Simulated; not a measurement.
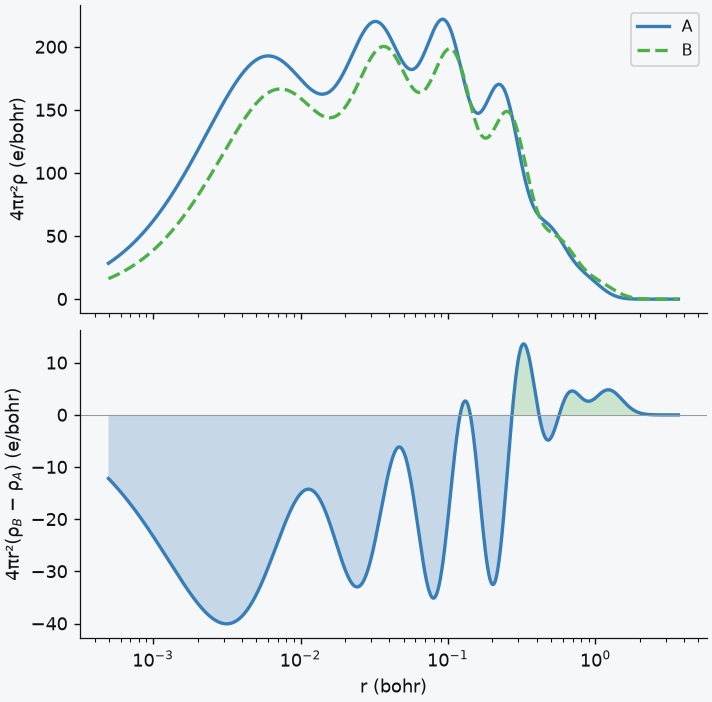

Two nuclei with the same 85 electrons, [Xe] 4f14 5d10 6s2 6p5 (6p1/2: 2, 6p3/2: 3), were computed: Md¹⁶⁺; Mt²⁴⁺. Level of theory: Dirac Kohn-Sham, BLYP, spin-unpolarised, spherical densities, finite nucleus. Computed with the in-house radial solver.

The plot shows both radial densities and the radial density of run B less that of run A; on the logarithmic r axis, areas aren't charges.

Q: Assign A and B and describe the change of the density.

Answer: A is Mt²⁴⁺; B is Md¹⁶⁺. B holds 5.5 electrons more than A where the difference is positive (most at r = 0.33 bohr) and 5.5 electrons fewer where it is negative (most at r = 0.0031 bohr), with no net change. The larger nuclear charge draws every shell in.

Timing: two timed runs behind this needed 0.24 s of wall time each, on one thread (processor not recorded).
